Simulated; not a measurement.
**Reference phase of Pb, 1 atom**

Wanted: energy, pressure and frontier levels of the defect-free cell (PBEsol, r²SCAN, HSE06 and PBE).

Program: an electronic-structure code, PAW, plane waves. These are calculated values, not measurements.

### 1 The system as built

1 atoms (1 Pb); a = 3.490 Å, b = 3.490 Å, c = 3.490 Å, α = 60.00°, β = 60.00°, γ = 60.00°.

The runs, in order: (2) PBEsol single point at a 9×9×9 mesh, on 2 threads; (3) r²SCAN single point at a 9×9×9 mesh, on 2 threads; (4) HSE06 single point at a 9×9×9 mesh, on 2 threads; (5) PBE single point at a 9×9×9 mesh, on 2 threads.

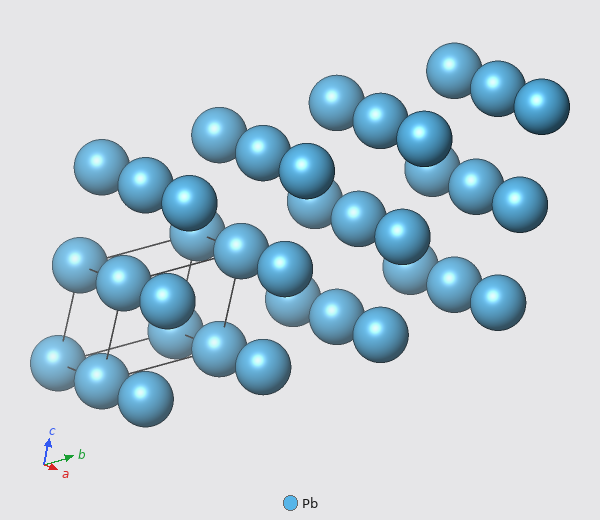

The starting cell, seen slightly off an axis (lead blue). 2×3×2 cells are drawn. Atoms on faces are repeated.

### 2 PBEsol single point

in.yaml reads:

```yaml
crystal:
  lattice:
    - [0.000000, 2.467961, 2.467961]
    - [2.467961, 0.000000, 2.467961]
    - [2.467961, 2.467961, 0.000000]
  atoms:
    - { symbol: Pb, position: [0.000000, 0.000000, 0.000000] }
kpoints:
  mp_grid: { grid: [9, 9, 9] }
hamiltonian:
  xc: pbesol
scf:
  occupations: { method: fermi_dirac, width: 0.1 }
output:
  forces: true
  eigenvalues: true
  stress: true
  populations: true
```

Command:

```console
> dft run in.yaml --threads 2 --pin off --max-ram 4750MiB --runs-dir r --events-out ev --progress --plain
```

What it wrote, shortened:

```text
Pseudopotentials: kind: paw
Functional definition: PBEsol
[...]
Crystal: 1 atoms, lattice volume = 30.064 Å³
Basis set: ecut = 420 eV, 609 PW (Γ), exchange–correlation on 48×48×48 points (8 copies of the dense FFT grid, shifted against one another)
Bands: 11, of which v1, the nominal top of the filled ones, is band 7 counted from 1 (6 counted from 0)
Symmetry: 48 space group operations
Space group: Fm-3m (ITA 225), of the structure as read, at distance tolerance 3.1e-5 Å
k-points: 35 of 729
[...]
SCF iter   1: F=—  HF=-11754.968545 eV  |F-HF|=—  |Δ(HF+E_count)|=         —  Δρ=1.94e-3  dr2=8.71e-4  ethr=1.77e-3  ⟨swp⟩=5.6  Hψ=2512  notcnv=0
[...]
SCF iter   6: F=-11754.967694 eV  HF=-11754.967694 eV  |F-HF|=1.18e-9  |Δ(HF+E_count)|=   1.21e-8  Δρ=1.81e-6  dr2=1.42e-9  ethr=6.29e-10  ⟨swp⟩=4.2  Hψ=1915  notcnv=0
[...]
SCF converged after 6 iterations
Free energy (F): -11754.967694 eV
[...]
E sigma→0 (E₀):  -11754.961758 eV
Entropy (-TS):   -0.011872 eV (-11.872 meV/atom)
Fermi energy:    10.802595 eV
[...]
--- Forces (eV/Å), atoms counted from 1 ---
  atom   1  Pb    -0.00000000    -0.00000000     0.00000000
[...]
--- Stress (GPa, compression-positive) ---
       -0.187643      -0.000000       0.000000
       -0.000000      -0.187643       0.000000
       -0.000000       0.000000      -0.187643
  P = ⅓ Tr σ = -0.1876 GPa (-1.876 kbar)
--- Band table (eV; the first three rows and the last of 35) ---
  k-point 0: bands = ["-6.0995", "-6.0995", "-6.0995", "-5.9538", "-5.9538", "-0.9064", "18.3938", "18.3938", "18.3938", "20.6595", "22.3389"]
[...]
--- Löwdin populations: 1 site ---
  site symbol       q [e]
     0     Pb     13.9604
  spilling = 0.002828 (of n_electrons = 14.000000)
```

It took 1.3 s on 2 threads, shared host; peak memory 0.3 GiB.

Some levels are filled in part, so no gap can be read from this run.

### 3 r²SCAN on the same atoms

in.yaml: that of step 2 with these lines changed.

```diff
@@ -10,3 +10,3 @@
 hamiltonian:
-  xc: pbesol
+  xc: r2scan
 scf:
@@ -16,3 +16,2 @@
   eigenvalues: true
-  stress: true
   populations: true
```

Command:

```console
> dft run in.yaml --threads 2 --pin off --max-ram 4750MiB --runs-dir r --events-out ev --progress --plain
```

What it wrote, shortened:

```text
[... 1 set-up line as earlier in the session ...]
Functional definition: r2SCAN
[...]
Crystal: 1 atoms, lattice volume = 30.064 Å³
Basis set: ecut = 500 eV, 749 PW (Γ), exchange–correlation on 108×108×108 points (64 copies of the dense FFT grid, shifted against one another)
Bands: 11, of which v1, the nominal top of the filled ones, is band 7 counted from 1 (6 counted from 0)
[... 2 set-up lines as earlier in the session ...]
k-points: 35 of 729
[...]
SCF iter   1: F=—  HF=-11920.874084 eV  |F-HF|=—  |Δ(HF+E_count)|=         —  Δρ=6.62e-3  dr2=9.17e-3  dr2_τ=6.88e-4  ethr=1.77e-3  ⟨swp⟩=5.9  Hψ=2592  notcnv=0
[...]
SCF iter   6: F=-11920.874090 eV  HF=-11920.874090 eV  |F-HF|=6.00e-11  |Δ(HF+E_count)|=   8.79e-8  Δρ=3.75e-6  dr2=4.67e-9  dr2_τ=1.30e-10  ethr=7.14e-10  ⟨swp⟩=6.8  Hψ=1861  notcnv=0
[...]
SCF converged after 6 iterations
Free energy (F): -11920.874090 eV
[...]
E sigma→0 (E₀):  -11920.868086 eV
Entropy (-TS):   -0.012009 eV (-12.009 meV/atom)
Fermi energy:    10.915169 eV
[...]
--- Forces (eV/Å), atoms counted from 1 ---
  atom   1  Pb    -0.00000000     0.00000000    -0.00000000
[...]
--- Band table (eV; the first three rows and the last of 35) ---
  k-point 0: bands = ["-6.7523", "-6.7523", "-6.7523", "-6.6016", "-6.6016", "-1.3243", "18.8363", "18.8363", "18.8363", "21.3779", "23.4597"]
[...]
--- Löwdin populations: 1 site ---
  site symbol       q [e]
     0     Pb     13.9599
  spilling = 0.002865 (of n_electrons = 14.000000)
```

Wall time 1.9 s (2 threads, shared host); peak memory 0.39 GiB.

Some levels are filled in part, so no gap can be read from this run.

### 4 Single point with HSE06

in.yaml: that of step 3 with these lines changed.

```diff
@@ -10,3 +10,3 @@
 hamiltonian:
-  xc: r2scan
+  xc: hse06
 scf:
```

Command:

```console
> dft run in.yaml --threads 2 --pin off --max-ram 4750MiB --runs-dir r --events-out ev --progress --plain
```

What it wrote, shortened:

```text
[... 1 set-up line as earlier in the session ...]
Functional definition: HSE06
[...]
Crystal: 1 atoms, lattice volume = 30.064 Å³
Basis set: ecut = 420 eV, 609 PW (Γ), exchange–correlation on 48×48×48 points (8 copies of the dense FFT grid, shifted against one another)
Bands: 11, of which v1, the nominal top of the filled ones, is band 7 counted from 1 (6 counted from 0)
[... 2 set-up lines as earlier in the session ...]
k-points: 35 of 729
[...]
SCF iter   1: F=—  HF=-11906.421885 eV  |F-HF|=—  |Δ(HF+E_count)|=         —  Δρ=5.85e-4  dr2=7.27e-5  ethr=1.77e-3  ⟨swp⟩=11.2  Hψ=1913  notcnv=0
[...]
Frozen-core exchange: fock
[...]
SCF 2 stopped early in 6 iterations: F = -11910.061520 eV  dr2 = 4.54e-7
hybrid outer 1: dexx = +1.832e-3 eV, tail = 5.30e-6 eV
[...]
hybrid outer 2: dexx = +2.642e-8 eV, tail = 2.30e-8 eV, Δε = 2.66e-3 eV (about 2.32e-4 eV left of the loop's levels)
hybrid SCF converged: 2 outer / 8 inner (+6 warm-up), last move |dexx| = 2.64e-8 eV, tail = 2.30e-8 eV
Stability not checked: this state was not tested for a lower state beside it, because the functional holds exact exchange (a hybrid, or Hartree-Fock), whose exchange loop this test does not read (fock_operator; see scf.lower_state_search)
Free energy (F): -11910.061469 eV
[...]
E sigma→0 (E₀):  -11910.056048 eV
Entropy (-TS):   -0.010842 eV (-10.842 meV/atom)
Fermi energy:    10.885761 eV
[...]
--- Forces (eV/Å), atoms counted from 1 ---
  atom   1  Pb     0.00000000    -0.00000000     0.00000000
[...]
--- Band table (eV; the first three rows and the last of 35) ---
  k-point 0: bands = ["-8.0266", "-8.0266", "-8.0266", "-7.8746", "-7.8746", "-2.1393", "19.2560", "19.2560", "19.2560", "21.4360", "23.2544"]
[...]
--- Löwdin populations: 1 site ---
  site symbol       q [e]
     0     Pb     13.9578
  spilling = 0.003017 (of n_electrons = 14.000000)
```

Run time: 26 s. Hardware: 2 threads, shared host; peak memory 2.2 GiB.

Filled bands differ in number between k points, as in a metal.

Levels at the Fermi energy are partly filled, so no gap is read here.

### 5 Single point with PBE

in.yaml: that of step 4 with these lines changed.

```diff
@@ -10,3 +10,3 @@
 hamiltonian:
-  xc: hse06
+  xc: pbe
 scf:
```

Command:

```console
> dft run in.yaml --threads 2 --pin off --max-ram 4750MiB --runs-dir r --events-out ev --progress --plain
```

What it wrote, shortened:

```text
[... 1 set-up line as earlier in the session ...]
Functional definition: PBE
[...]
Crystal: 1 atoms, lattice volume = 30.064 Å³
Basis set: ecut = 420 eV, 609 PW (Γ), exchange–correlation on 48×48×48 points (8 copies of the dense FFT grid, shifted against one another)
Bands: 11, of which v1, the nominal top of the filled ones, is band 7 counted from 1 (6 counted from 0)
[... 2 set-up lines as earlier in the session ...]
k-points: 35 of 729
[...]
SCF iter   1: F=—  HF=-11906.422053 eV  |F-HF|=—  |Δ(HF+E_count)|=         —  Δρ=4.29e-4  dr2=3.23e-5  ethr=1.77e-3  ⟨swp⟩=5.6  Hψ=2518  notcnv=0
[...]
SCF iter   6: F=-11906.421661 eV  HF=-11906.421661 eV  |F-HF|=2.14e-9  |Δ(HF+E_count)|=   1.71e-8  Δρ=2.59e-6  dr2=1.71e-9  ethr=2.30e-10  ⟨swp⟩=4.1  Hψ=1743  notcnv=0
[...]
SCF converged after 6 iterations
Free energy (F): -11906.421661 eV
[...]
E sigma→0 (E₀):  -11906.415709 eV
Entropy (-TS):   -0.011905 eV (-11.905 meV/atom)
Fermi energy:    10.994068 eV
[...]
--- Forces (eV/Å), atoms counted from 1 ---
  atom   1  Pb    -0.00000000     0.00000000    -0.00000000
[...]
--- Band table (eV; the first three rows and the last of 35) ---
  k-point 0: bands = ["-5.9949", "-5.9949", "-5.9949", "-5.8511", "-5.8511", "-0.7131", "18.5811", "18.5811", "18.5811", "20.8496", "22.5490"]
[...]
--- Löwdin populations: 1 site ---
  site symbol       q [e]
     0     Pb     13.9606
  spilling = 0.002818 (of n_electrons = 14.000000)
```

It took 0.8 s on 2 threads, shared host; peak memory 0.3 GiB.

Some levels are filled in part, so no gap can be read from this run.

### 6 Summary of results

```
 level                   time  energy (eV/atom)  pressure (GPa)
PBEsol  1.3 s (2 CPU threads)       -11754.9618           -0.19
r²SCAN  1.9 s (2 CPU threads)       -11920.8681               -
 HSE06   26 s (2 CPU threads)       -11910.0560               -
   PBE  0.8 s (2 CPU threads)       -11906.4157               -
```

**In words.** No level run gives a gap: levels at the Fermi energy are partly filled.
